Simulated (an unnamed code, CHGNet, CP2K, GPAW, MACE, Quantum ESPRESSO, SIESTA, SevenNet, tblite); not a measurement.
**Quantum ESPRESSO on BeSe(110)/BP(110) interface (50 atoms): settings compared**

How far do other settings of Quantum ESPRESSO move the forces in BeSe(110)/BP(110) interface (50 atoms)? One run of the same program serves as the yardstick.

Method: the method is named at each step, in Quantum ESPRESSO 7.5.

**1. Starting point**

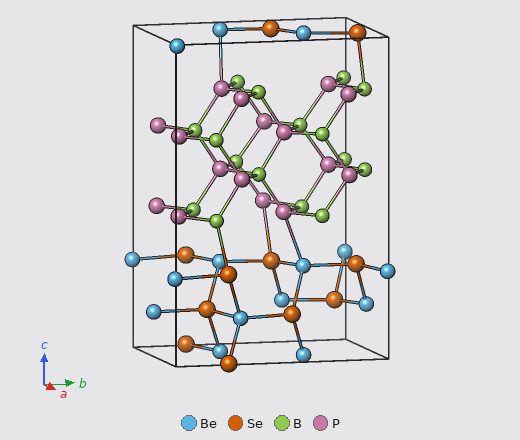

Start, viewed from the side, with the c axis up; beryllium blue, selenium orange, boron green, phosphorus pink. Bonds to atoms that aren't drawn are left out. Some periodic images of atoms are drawn too.

The cell holds 50 atoms: 9 Be, 9 Se, 16 B and 16 P. Cell: a = 6.294 Å, b = 8.901 Å, c = 13.071 Å, α = 90.0°, β = 90.0°, γ = 90.0°. Zinc-blende BeSe(110), 3 repeat layers, 3 surface cells, strained +0.00 and -0.00 %; zinc-blende BP(110), 4 layers, 4 cells, -1.93 and -1.93 %; outer planes 2.26 Å apart and 2.29 Å at the second interface of the periodic stack; not relaxed, displaced by a Gaussian of 0.02 Å. Then every atom was moved at random, 0.03 Å r.m.s. a Cartesian component. Regions: BeSe, 18 atoms (9 Be and 9 Se); BP, 32 atoms (16 B and 16 P). The structure's axis is c.

The yardstick, on the same geometry:

| Item | Value |
| --- | --- |
| method | Kohn-Sham DFT, PBE, SSSP efficiency 1.3.0 pseudopotentials, plane waves (Quantum ESPRESSO 7.5); sssp-pbe-1.3.0-efficiency, cutoffs 45/360 Ry, Γ point |
| r.m.s. force component | 0.9546 eV/Å |
| longest force | 3.843 eV/Å |
| pressure | 2.19 GPa |
| time | 1.7 min on 2 MPI ranks of Intel Xeon Platinum 8559C (Emerald Rapids), shared host |
| CPU time | 3.4 min |

**2. PBE+D3(BJ), sssp-1.3.0-efficiency, 45/360 Ry**

Method: Kohn-Sham DFT, PBE+D3(BJ), SSSP efficiency 1.3.0 pseudopotentials, plane waves.

File pw.in:

```
&control
  calculation = 'scf'
  pseudo_dir = './pseudo'
  outdir = './tmp'
  disk_io = 'none'
  tprnfor = .true.
  tstress = .true.
/
&system
  ibrav = 0
  nat = 50
  ntyp = 4
  ecutwfc = 45
  ecutrho = 360
  nosym = .true.
  occupations = 'smearing'
  smearing = 'fd'
  degauss = 0.003675
  vdw_corr = 'dft-d3'
  dftd3_version = 4
  dftd3_threebody = .false.
/
&electrons
  conv_thr = 2.5e-07
  electron_maxstep = 100
  mixing_beta = 0.2
  mixing_mode = 'local-TF'
  diagonalization = 'david'
/
ATOMIC_SPECIES
Be 9.012 Be.upf
Se 78.971 Se.upf
B 10.810 B.upf
P 30.974 P.upf
CELL_PARAMETERS angstrom
6.29400 0.00000 0.00000
0.00000 8.90100 0.00000
0.00000 0.00000 13.07122
ATOMIC_POSITIONS crystal
Be 0.67373 0.66543 0.00090
Se 0.33418 0.57975 0.99641
Be 0.16753 0.66536 0.14103
Se 0.83679 0.57936 0.13947
Be 0.66332 0.66624 0.27739
Se 0.33206 0.58327 0.27461
Be 0.34738 0.33869 0.99999
Se 0.00024 0.24833 0.00382
Be 0.83279 0.33739 0.13220
Se 0.50675 0.24508 0.14269
Be 0.33534 0.33922 0.27840
Se 0.99860 0.24743 0.28045
Be 0.99331 0.00749 0.99638
Se 0.67526 0.91999 0.99576
Be 0.49599 0.99659 0.14012
Se 0.16842 0.91260 0.13580
Be 0.99666 0.99619 0.27238
Se 0.67111 0.91327 0.27774
B 0.97411 0.69401 0.45086
P 0.72030 0.06832 0.44855
B 0.72610 0.94377 0.57303
P 0.96559 0.82310 0.57383
B 0.96338 0.69595 0.70413
P 0.71998 0.07168 0.69728
B 0.72302 0.94265 0.82308
P 0.96546 0.81857 0.82509
B 0.48014 0.69609 0.44915
P 0.21855 0.06626 0.45116
B 0.22483 0.94844 0.57434
P 0.46208 0.82476 0.57561
B 0.47947 0.68846 0.70298
P 0.21275 0.07351 0.70030
B 0.22923 0.94340 0.82880
P 0.47911 0.82199 0.82702
B 0.96613 0.19781 0.44614
P 0.70774 0.56554 0.44996
B 0.72075 0.44631 0.56979
P 0.97016 0.31631 0.57328
B 0.97564 0.19425 0.69784
P 0.71101 0.56716 0.69767
B 0.71435 0.44557 0.82514
P 0.96075 0.31608 0.82297
B 0.46312 0.18993 0.45061
P 0.21888 0.56656 0.45542
B 0.21508 0.43941 0.57837
P 0.46167 0.31669 0.57471
B 0.46846 0.19620 0.69733
P 0.21559 0.57292 0.70117
B 0.21542 0.44715 0.82649
P 0.46339 0.32258 0.82416
K_POINTS gamma
```

Launch:

```console
OMP_NUM_THREADS=1 mpirun -np 2 pw.x -in pw.in > output.txt
```

The program printed:

```text
Program PWSCF
     gamma-point specific algorithms are used
     Parallelization info
     sticks:   dense  smooth     PW     G-vecs:    dense   smooth      PW
     Min        2863    1429    353               284939   100721   12577
     Max        2864    1432    354               284940   100728   12582
     Sum        5727    2861    707               569879   201449   25159
     bravais-lattice index     =            0
     lattice parameter (alat)  =      11.8939  a.u.
     unit-cell volume          =    4941.7215 (a.u.)^3
     number of atoms/cell      =           50
     number of atomic types    =            4
     number of electrons       =       218.00
     number of Kohn-Sham states=          131
     kinetic-energy cutoff     =      45.0000  Ry
     charge density cutoff     =     360.0000  Ry
     scf convergence threshold =      2.5E-07
     mixing beta               =       0.2000
     number of iterations used =            8  local-TF  mixing
     Exchange-correlation= PBE
                           (   1   4   3   4   0   0   0)
     crystal axes: (cart. coord. in units of alat)
               a(1) = (   1.000000   0.000000   0.000000 )
               a(2) = (   0.000000   1.414204   0.000000 )
               a(3) = (   0.000000   0.000000   2.076775 )
     reciprocal axes: (cart. coord. in units 2 pi/alat)
               b(1) = (  1.000000  0.000000  0.000000 )
               b(2) = (  0.000000  0.707112  0.000000 )
               b(3) = (  0.000000  0.000000  0.481516 )
     PseudoPot. # 1 for Be:
     Pseudo is Ultrasoft, Zval =  4.0
     PseudoPot. # 2 for Se:
     Pseudo is Ultrasoft + core correction, Zval =  6.0
     PseudoPot. # 3 for B :
     Pseudo is Ultrasoft + core correction, Zval =  3.0
     PseudoPot. # 4 for P :
     Pseudo is Ultrasoft + core correction, Zval =  5.0
     atomic species   valence    mass     pseudopotential
     Be                4.00     9.01200     Be( 1.00)
     Se                6.00    78.97100     Se( 1.00)
     B                 3.00    10.81000     B ( 1.00)
     P                 5.00    30.97400     P ( 1.00)
     No symmetry found
   Cartesian axes
     --------------------------------------------
     DFT-D3 Dispersion Correction (no 3-body):
     --------------------------------------------
       Reference C6 values for interpolation:
         atom   Coordination number   C6
         Be         0.000           514.97
         Be         0.981           271.69
         Be         1.970           110.27
         B          0.000           214.36
         B          0.971           150.74
         B          1.944           106.23
[...]
Se         0.000           427.35
         Se         0.990           427.57
         Se         1.981           421.05
       Values used:
         atom   Coordination number  R0_AB[au]  C6      C8
         Be         3.333            2.927    110.27   4913.22
         Se         3.938            3.332    421.05  29958.36
         Be         4.006            2.927    110.27   4913.22
         Se         4.406            3.332    421.05  29958.36
         Be         4.077            2.927    110.27   4913.22
         Se         4.704            3.332    421.05  29958.36
[...]
P          6.473            3.309    303.38  16807.02
         B          3.492            3.039     62.68   2497.48
         P          5.715            3.309    303.38  16807.02
         Molecular C6 ( Ry / a.u.^6 ) =    461547.66
     number of k points=     1  Fermi-Dirac smearing, width (Ry)=  0.0037
                       cart. coord. in units 2pi/alat
        k(    1) = (   0.0000000   0.0000000   0.0000000), wk =   2.0000000
     Dense  grid:   284940 G-vectors     FFT dimensions: (  72, 108, 150)
     Smooth grid:   100725 G-vectors     FFT dimensions: (  54,  72, 108)
     Initial potential from superposition of free atoms
     starting charge     217.9909, renormalised to     218.0000
     Starting wfcs are  209 randomized atomic wfcs
     Self-consistent Calculation
     iteration #  1     ecut=    45.00 Ry     beta= 0.20
     total energy              =    -975.07552510 Ry
     estimated scf accuracy    <       4.49792859 Ry
     iteration #  2     ecut=    45.00 Ry     beta= 0.20
     total energy              =    -973.87458457 Ry
     estimated scf accuracy    <       3.45192400 Ry
     iteration #  3     ecut=    45.00 Ry     beta= 0.20
     total energy              =    -974.43311138 Ry
     estimated scf accuracy    <       1.11276803 Ry
     iteration #  4     ecut=    45.00 Ry     beta= 0.20
     total energy              =    -974.41015805 Ry
     estimated scf accuracy    <       0.45742011 Ry
     iteration #  5     ecut=    45.00 Ry     beta= 0.20
     total energy              =    -974.45771671 Ry
     estimated scf accuracy    <       0.67439766 Ry
     iteration #  6     ecut=    45.00 Ry     beta= 0.20
     total energy              =    -974.40523536 Ry
     estimated scf accuracy    <       0.38134304 Ry
[...]
total energy              =    -974.41763157 Ry
[...]
iteration # 17     ecut=    45.00 Ry     beta= 0.20
     total energy              =    -974.41763211 Ry
     estimated scf accuracy    <       0.00000122 Ry
     iteration # 18     ecut=    45.00 Ry     beta= 0.20
     total energy              =    -974.41763225 Ry
     estimated scf accuracy    <       0.00000055 Ry
     iteration # 19     ecut=    45.00 Ry     beta= 0.20
     End of self-consistent calculation
          k = 0.0000 0.0000 0.0000 ( 12580 PWs)   bands (ev):
   -94.1294 -93.9645 -93.9351 -93.7411 -93.7013 -93.6902 -93.6800 -93.6623
   -93.6263  -8.1689  -7.6205  -7.5266  -7.2599  -7.1674  -6.6879  -6.6745
    -6.4742  -6.4285  -6.3533  -6.2707  -6.2190  -6.0257  -5.1596  -5.1127
    -5.0277  -5.0122  -4.5194  -4.3649  -4.3335  -3.7275  -3.6861  -3.4515
    -3.3534  -3.2415  -1.8275  -1.5968  -1.1721  -1.1230  -1.0615  -0.9779
    -0.8689  -0.6356  -0.6009   0.1687   0.2045   0.3900   0.7227   0.8853
[...]
6.5874   6.8620   6.9429   7.1768   7.2687   7.3647   7.4001   7.5287
     7.6811   8.0211   8.3044   8.5192   8.8662   9.1695   9.3813   9.4646
     9.6969   9.7566   9.9558   9.9634  10.0907  10.2056  10.3441  10.4343
    10.4914  10.6090  10.6885
     the Fermi energy is     7.3070 ev
!    total energy              =    -974.41763222 Ry
     estimated scf accuracy    <       0.00000018 Ry
     smearing contrib. (-TS)   =      -0.01394176 Ry
     internal energy E=F+TS    =    -974.40369047 Ry
     The total energy is F=E-TS. E is the sum of the following terms:
     one-electron contribution =    -119.26600494 Ry
     hartree contribution      =     121.49271047 Ry
     xc contribution           =    -430.95034786 Ry
     ewald contribution        =    -544.58783067 Ry
     DFT-D3 Dispersion         =      -1.09221747 Ry
     convergence has been achieved in  19 iterations
     Forces acting on atoms (cartesian axes, Ry/au):
     atom    1 type  1   force =    -0.01059339   -0.00431945   -0.04072768
     atom    2 type  2   force =    -0.01393606   -0.00593959   -0.02507201
     atom    3 type  1   force =    -0.02246410    0.00776002   -0.02365157
     atom    4 type  2   force =     0.00796933    0.00541337   -0.00417202
     atom    5 type  1   force =    -0.00278366   -0.02090420    0.03201335
     atom    6 type  2   force =     0.00380676    0.00105423   -0.03339414
[...]
atom   48 type  4   force =    -0.01103605    0.00667081    0.02163829
     atom   49 type  3   force =     0.00221134   -0.03971273   -0.04422534
     atom   50 type  4   force =     0.00942550    0.02767915    0.06225381
     Total force =     0.454994     Total SCF correction =     0.000692
     Computing stress (Cartesian axis) and pressure
          total   stress  (Ry/bohr**3)                   (kbar)     P=      -11.38
   0.00040111  -0.00014350  -0.00001073           59.00      -21.11       -1.58
  -0.00014350  -0.00013331  -0.00003807          -21.11      -19.61       -5.60
  -0.00001073  -0.00003807  -0.00049983           -1.58       -5.60      -73.53
     Message from routine punch:
     Nothing written, as per user request (disk_io='none')
```

The job ended after 1.7 min (2 MPI ranks of Intel Xeon Platinum 8559C (Emerald Rapids), shared host; peak memory 1.4 GiB).

Banners, paths, timers and routine set-up lines are dropped from the logs unmarked, and long logs keep their key lines alone; longer cuts are marked.

Against the reference:

| Property | Result |
| --- | --- |
| r.m.s. force component | 0.9552 eV/Å |
| r.m.s. difference of force components | 12.7 meV/Å |
| longest difference of force vectors | 57.39 meV/Å |
| force difference over r.m.s. force | 1.33 % |
| slope of forces against the reference's | 1 |
| correlation of force components | 0.9999 |
| pressure | -1.138 GPa |
| pressure difference | -3.328 GPa |

Length of the force difference by element (eV/Å):

```
element  atoms    mean   most
      B     16   0.020  0.057
     Be      9  0.0091  0.014
      P     16   0.024  0.038
     Se      9   0.017  0.028
```

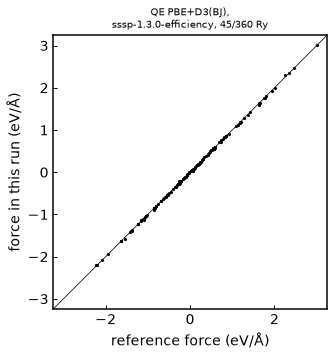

Force components against those of the reference; the line marks equality.

The surroundings of Se2, which has 3 bonded neighbours where the commonest count for Se is 4, nearest first, numbered as they follow in the input and with coordinates relative to it.

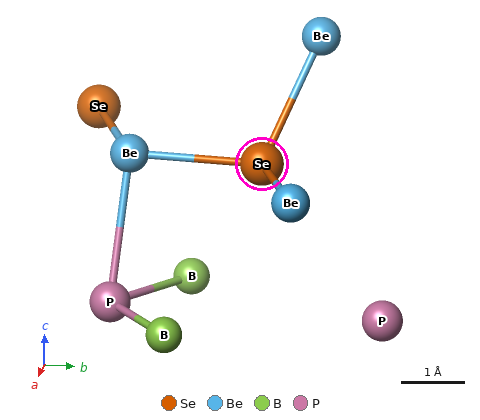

The atoms of the table, within 3.6 Å (arrows a, b, c point along x, y, z); some may hide others; the central atom is ringed.

```
atom      x      y      z  distance (Å)  bonds     Fx     Fy  Fz (eV/Å)
 Se2   0.00   0.00   0.00          0.00      3  -0.36  -0.15      -0.64
 Be7   0.08  -2.15   0.05          2.15      3   0.12  -0.80      -0.25
 Be1   2.14   0.76   0.06          2.27      3  -0.27  -0.11      -1.05
 Be3  -1.05   0.76   1.89          2.29      4  -0.58   0.20      -0.61
 B49  -0.75  -1.18  -2.22          2.62      3   0.06  -1.02      -1.14
 P34   0.91   2.16  -2.21          3.22      4  -1.16  -0.29      -1.57
 P50   0.81  -2.29  -2.25          3.31      3   0.24   0.71       1.60
 B41   2.39  -1.19  -2.24          3.49      3  -0.14  -0.75      -0.85
 Se8  -2.10  -2.95   0.10          3.62      4   0.91  -0.15      -0.47
```

Forces lie 1.3 % from the reference's, at 1.00 times its CPU time.

**3. PBE, dojo-0.4.1-standard, 60/240 Ry**

Method: Kohn-Sham DFT, PBE, PseudoDojo 0.4.1 standard norm-conserving pseudopotentials, plane waves.

The pseudopotential files are exchanged too: ./pseudo now holds the set dojo-sr-pbe-0.4.1-standard.

pw.in, as its differences from that of step 2:

```diff
@@ -12,4 +12,4 @@
   ntyp = 4
-  ecutwfc = 45
-  ecutrho = 360
+  ecutwfc = 60
+  ecutrho = 240
   nosym = .true.
@@ -18,5 +18,2 @@
   degauss = 0.003675
-  vdw_corr = 'dft-d3'
-  dftd3_version = 4
-  dftd3_threebody = .false.
 /
```

The program printed:

```text
[banner, memory and clock lines left out]
Program PWSCF
     gamma-point specific algorithms are used
[... lines left out ...]
     total energy              =   -2747.31373804 Ry
[... lines left out ...]
     total energy              =   -2747.77948561 Ry
[... lines left out ...]
     total energy              =   -2747.75351545 Ry
[... lines left out ...]
     total energy              =   -2747.75351556 Ry
[... lines left out ...]
     the Fermi energy is     8.1923 ev
!    total energy              =   -2747.75351555 Ry
[... lines left out ...]
     The total energy is F=E-TS. E is the sum of the following terms:
[... lines left out ...]
     convergence has been achieved in  18 iterations
     Forces acting on atoms (cartesian axes, Ry/au):
     atom    1 type  1   force =    -0.01103356   -0.00364111   -0.04045500
     atom    2 type  2   force =    -0.01346474   -0.00624074   -0.02380621
     atom    3 type  1   force =    -0.02267279    0.00800381   -0.02396080
[...]
atom   49 type  3   force =     0.00231271   -0.03992010   -0.04311653
     atom   50 type  4   force =     0.00929061    0.02807680    0.06325732
     Total force =     0.454535     Total SCF correction =     0.001000
     Computing stress (Cartesian axis) and pressure
          total   stress  (Ry/bohr**3)                   (kbar)     P=     -278.06
  -0.00140960  -0.00014390  -0.00001066         -207.36      -21.17       -1.57
  -0.00014390  -0.00195268  -0.00003760          -21.17     -287.25       -5.53
  -0.00001066  -0.00003760  -0.00230838           -1.57       -5.53     -339.57
     Message from routine punch:
     Nothing written, as per user request (disk_io='none')
```

The job ended after 62 s (2 MPI ranks; peak memory 0.69 GiB).

Against the reference:

* r.m.s. force component: 0.9542 eV/Å
* r.m.s. difference of force components: 6.597 meV/Å
* longest difference of force vectors: 25.97 meV/Å
* force difference over r.m.s. force: 0.691 %
* slope of forces against the reference's: 0.9996
* correlation of force components: 1
* pressure: -27.81 GPa
* pressure difference: -30 GPa

This is a coarse setting, run to see what it loses.

Against the first run (1.3 %), the force difference from the reference is 0.69 %, at 0.62 times the CPU time.

**4. Side by side**

Differences are against the plane-wave reference, forces as r.m.s. over components; share is that over the reference's r.m.s. force, slope the least-squares factor from reference forces to these. Total energies of different programs have different zeros and aren't compared.

```
                                            run  Δ force, r.m.s. (meV/Å)  share (%)  slope  Δ pressure (GPa)  cores  CPU time  memory (GiB)
                                      reference                        -          -      -                 -      2   3.4 min           1.3
QE PBE+D3(BJ), sssp-1.3.0-efficiency, 45/360 Ry                     12.7       1.33  1.000             -3.33      2   3.4 min           1.4
QE PBE, dojo-0.4.1-standard, 60/240 Ry (coarse)                     6.60      0.691  1.000             -30.0      2   2.1 min          0.69
```

Rows marked coarse were listed beforehand as settings not expected to be converged; some can still land near the reference.

CPU time is summed over cores on a shared host, where runs went side by side, so it is rough. Symmetry, cutoffs, thresholds, outputs and thread counts weren't matched or tuned between programs; memory under MPI is the largest rank's times the ranks.

**5. Results**

| Property | Result |
| --- | --- |
| nearest in forces | QE PBE, dojo-0.4.1-standard, 60/240 Ry (coarse), 0.69 % |
| its CPU time | 2.1 min |

What this shows: In the reference's own program, potentials and cutoffs, a change of model alone moves forces by 1.3 % (QE PBE+D3(BJ), sssp-1.3.0-efficiency, 45/360 Ry). Runs with settings chosen to be coarse differ by 0.69 % (QE PBE, dojo-0.4.1-standard, 60/240 Ry), their programs' other errors included. None of the electronic-structure runs in the table takes under half the reference's CPU time of 3.4 min; they take 0.62 to 1.00 times as much. In pressure, QE PBE, dojo-0.4.1-standard, 60/240 Ry misses by -30.0 GPa, at the same functional; a cutoff this low leaves a large Pulay stress. The potentials hold different valence shells: 218 electrons in the reference, 308 in Quantum ESPRESSO with DOJO; this bears on time and differences. The reference's pressure holds the uncorrected Pulay stress of its 45 Ry basis, so small pressure differences, and their order, may be the reference's own error. The reference's stress is far from hydrostatic: its diagonal is 9.2, 1.4, -4.1 GPa, compression counted positive. The host structure and its lattice constant were typed by rule, without a check against the phase diagram. The reference's pressure of 2.2 GPa belongs to a cell and atoms that aren't relaxed at this level. The electronic-structure runs sample only Γ, in a cell whose shortest periodic width is 6 Å, which is coarse for a cell with partly filled levels.

[Also dropped from logs without a mark: logging warnings of Python, and SIESTA's first energy breakdown and zero terms.]

[Logs are printed without paths, hosts, clocks, repeated set-up lines and the standing remarks that a program may print on its own settings, such as how far it seeks lower states.]

[Hosts, paths, dates, database ids (printed as entryN), source tags and the programs' standing remarks are cut or masked in the printed files.]
